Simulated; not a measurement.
# Layer-resolved density of states of Hf₂CF₂ MXene under honeycomb ZnO

The density of states of Hf₂CF₂ MXene under honeycomb ZnO, projected onto the atoms of each layer (LDA, 18 × 18 k-points in the plane). Symbols along the top name the layers, the dashed line is the Fermi level. The brightest or darkest 1 % of values share one colour.

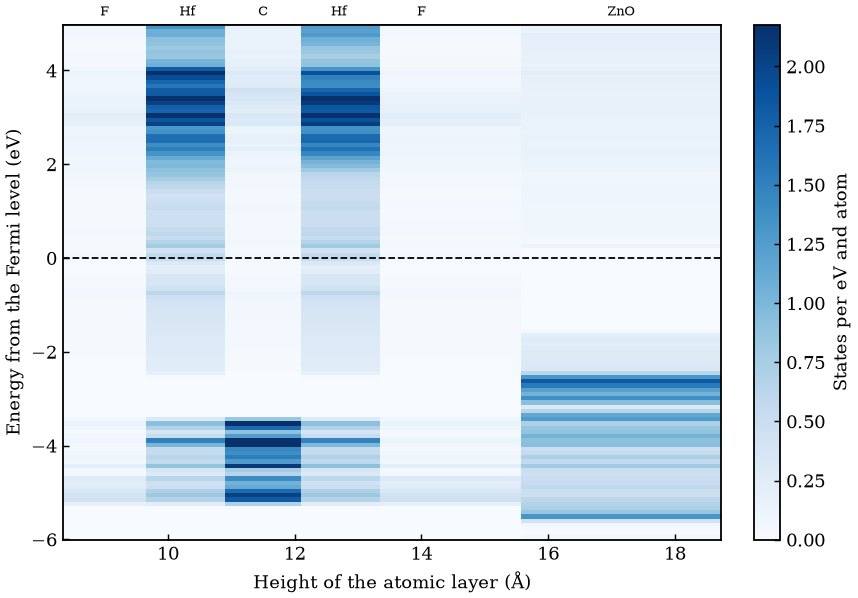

Within 1 eV of the Fermi level the Hf layers at 10.3 and 12.7 Å have the most states, 0.47 per eV and atom, and several layers, among them the ZnO one at 17.2 Å, the fewest, 0.04. Spin–orbit coupling is left out. Both sheets share one cell in the plane, so at least one of them is strained.

Values given without a source come from calculations.

Run time: 35 s on 4 threads of Intel Xeon Platinum 8488C (Sapphire Rapids), shared host (SCF, bands and DOS, LDA, Hf2ZnCOF2, 7 atoms, k-mesh 18×18×1, cutoff 420 eV).
